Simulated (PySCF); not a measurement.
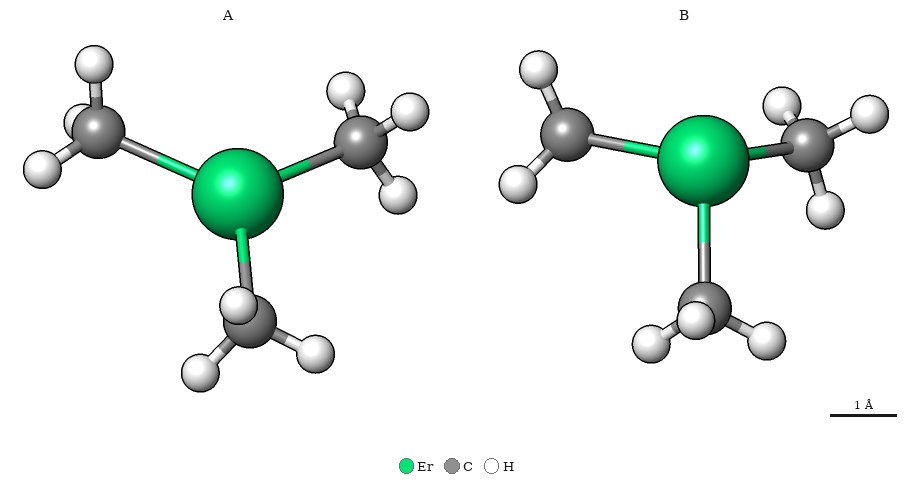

Two geometries of C₃H₉Er, drawn at one scale. One is the start of a relaxation, the other its converged end. The picture is a ball-and-stick view, seen from a free direction.

Computed with RKS BP86, Er lcecp-1-SVP with ECP57, C def2-SVP, H def2-SVP; non-relativistic Hamiltonian with scalar-relativistic core potentials; density fitting in PySCF 2.14.0. Settings: symmetry kept (C3).

Which of the two is the end point?

Answer. Structure B is the relaxed one. The start is a saddle point found before, displaced along its imaginary mode. The Er atom moves most after the best rigid fit: 0.84 Å. Largest moves by element: Er 0.84 Å, H 0.57 Å, C 0.21 Å. Some distances before and after: C–Er 2.378 → 2.347 Å, C–H 1.129 → 1.116 Å. Among the angles between lasting bonds that change: C–Er–C 119.8° → 106.5°, Er–C–H 110.9° → 114.7°, Er–C–H 113.8° → 110.3°. Over 16 geometry steps the energy falls by 3.78 kcal/mol. Largest force component: 0.34 eV/Å at the start, 0.018 eV/Å at the end.

Run time: the PySCF run behind this (13 atoms in its input) took 1.7 min of wall time on 2 threads of Arm Neoverse V1. The host was shared with other jobs.
